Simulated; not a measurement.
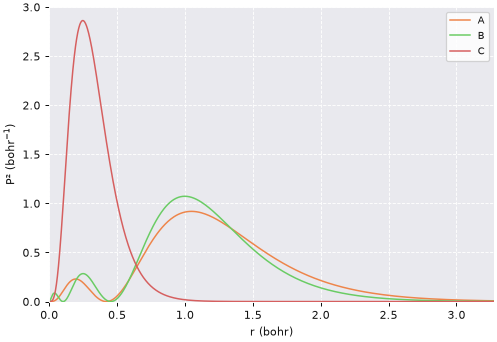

Ca²⁺ (Z = 20, 18 electrons) in the configuration [Ar]. The calculation used the in-house radial solver at this level: non-relativistic Kohn-Sham, PBE, spin-polarised, spherical densities, point nucleus.

The plot shows the radial probability densities P² of 2p, 3s and 3p.

Which curve belongs to which orbital?

Answer. A is 3p; B is 3s; C is 2p. 2p: outer maximum at 0.247 bohr, ⟨r⟩ = 0.329 bohr, 0 nodes, eigenvalue −349.9 eV; 3s: outer maximum at 0.998 bohr, ⟨r⟩ = 1.16 bohr, 2 nodes, eigenvalue −61.8 eV; 3p: outer maximum at 1.05 bohr, ⟨r⟩ = 1.26 bohr, 1 node, eigenvalue −43.1 eV.

Cost: the run behind this took 0.15 s (wall time) on one thread (processor not recorded).
